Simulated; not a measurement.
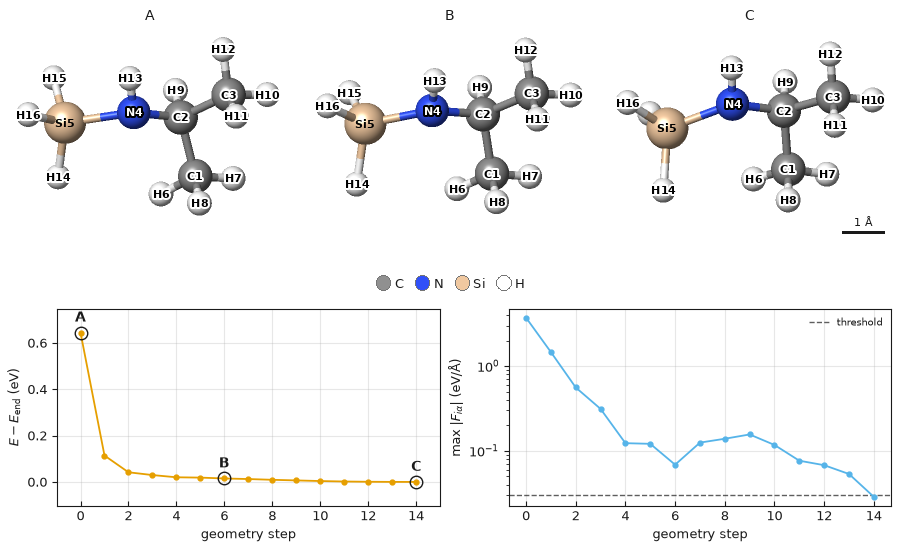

Frames of a relaxation of C3H11NSi (coarse preliminary run), marked on the history of the run. The picture is a ball-and-stick view, seen at a tilt.

The start comes from a force field.

Theory: RKS PBE-D4/def2-SVP. Set-up: force threshold 0.03 eV/Å; at most 200 steps.

Describe the path.

Answer. The energy falls by 0.644 eV in 14 geometry steps. Largest force component: 3.7 eV/Å at the start, 0.029 eV/Å at the end. The largest move after the best rigid fit is that of H15, 0.97 Å. Largest moves by element: H 0.97 Å, C 0.31 Å, N 0.21 Å, Si 0.15 Å. Among the contacts that change: C2–N4 1.403 → 1.465 Å, C1–H8 1.049 → 1.110 Å, C1–H6 1.170 → 1.111 Å, N4–H13 0.966 → 1.024 Å. Bond angles that change, for instance: Si5–N4–H13 100.5° → 114.0°, N4–Si5–H15 105.4° → 115.1°, C1–C2–H9 112.3° → 107.2°. Among other motions, groups turn about N4–Si5 by about 20°. Cost: 25 s on 4 threads of Intel Xeon Platinum 8259CL @ 2.50GHz, on a shared host. From step 0 to 6: H15 moves most (0.50 Å), energy −0.629 eV. From step 6 to 14: H atoms move most (0.50 Å), energy −0.015 eV.

| step | E − E(0), eV | largest force component, eV/Å |
| --- | --- | --- |
| 0 | 0.0000 | 3.7161 |
| 1 | -0.5305 | 1.4613 |
| 2 | -0.6027 | 0.5590 |
| 3 | -0.6147 | 0.3123 |
| 4 | -0.6243 | 0.1231 |
| 5 | -0.6257 | 0.1210 |
| 6 | -0.6294 | 0.0686 |
| 7 | -0.6319 | 0.1250 |
| 8 | -0.6352 | 0.1389 |
| 9 | -0.6378 | 0.1560 |
| 10 | -0.6405 | 0.1173 |
| 11 | -0.6425 | 0.0765 |
| 12 | -0.6437 | 0.0677 |
| 13 | -0.6442 | 0.0533 |
| 14 | -0.6444 | 0.0286 |
